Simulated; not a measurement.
# Is the response still linear at 0.5 V/Å? 2H-MoSSe 3 layers, 2H (AA')

The dipole of a slab grows in proportion to a weak field along its normal. Does the weak-field slope carry to a strong field?

Set-up. Plane waves with PAW datasets (the program's set soft_2), PBEsol-D3(BJ); atoms held at their relaxed places, 18 Å of vacuum, dipole correction, cell area 8.70 Å², 18×18 k-points, smearing 0.05 eV. Without field the slab has a gap of 0.22 eV.

| run | field (V/Å) | dipole (e·Å) |
| --- | --- | --- |
| run 1 | −0.10 | −0.16804 |
| run 2 | 0.00 | −0.08861 |
| run 3 | 0.10 | −0.00832 |
| run 4 | 0.50 | ? |

Q: Estimate the withheld value from the rows shown.

A least-squares line through the 3 rows shown has slope 0.798600 and intercept −0.088323; no row lies more than 0.00029 e·Å off it. A perfect conductor with that slope would be 180.95 × 0.79860 / 8.70 = 16.61 Å thick. At 0.50 it gives 0.798600 × 0.50 + (−0.088323) = 0.31098 e·Å, beyond the rows fitted. Rounding and scatter of the rows alone allow about ±0.00143 e·Å there.

The run itself gives 0.31939 e·Å: a miss of +0.00841 e·Å. That is 2.1 % of the induced dipole, a small departure from the straight line; meanwhile the gap has gone from 0.22 eV to under 0.05 eV.

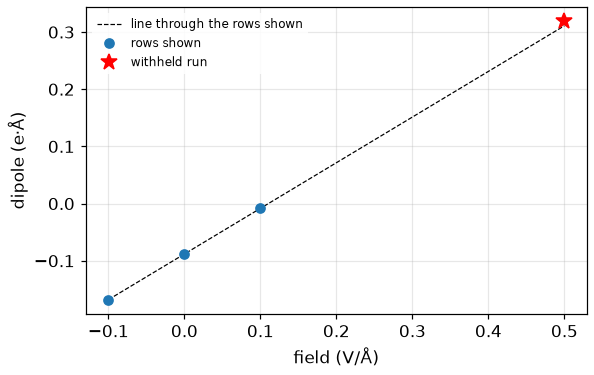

The fit and the withheld run.

Caveats: Ions are held, so this is the electronic response. Of the series that stay linear within 1 %, this collection keeps about one in seven, and it keeps all that bend. With a small gap or none the response hangs on mesh and smearing, which were not varied here.

Measured cost of this study's runs, whether or not they are used above (MoSeS, 9 atoms, cutoff 420 eV), all on 8 threads of Arm Neoverse V2, shared host:

| run | level | k-mesh | runs | wall time |
| --- | --- | --- | --- | --- |
| cell relaxation | PBEsol-D3(BJ) | 12×12×1 | 1 | 1.7 min |
| SCF, bands and DOS | PBEsol-D3(BJ) | 18×18×1 | 2 | 28 to 29 s each |
| SCF and bands | PBEsol-D3(BJ) | 18×18×1 | 3 | 22 to 24 s each |
| SCF and bands | PBE, spin-orbit | 12×12×1 | 2 | 1.7 to 2.2 min each |
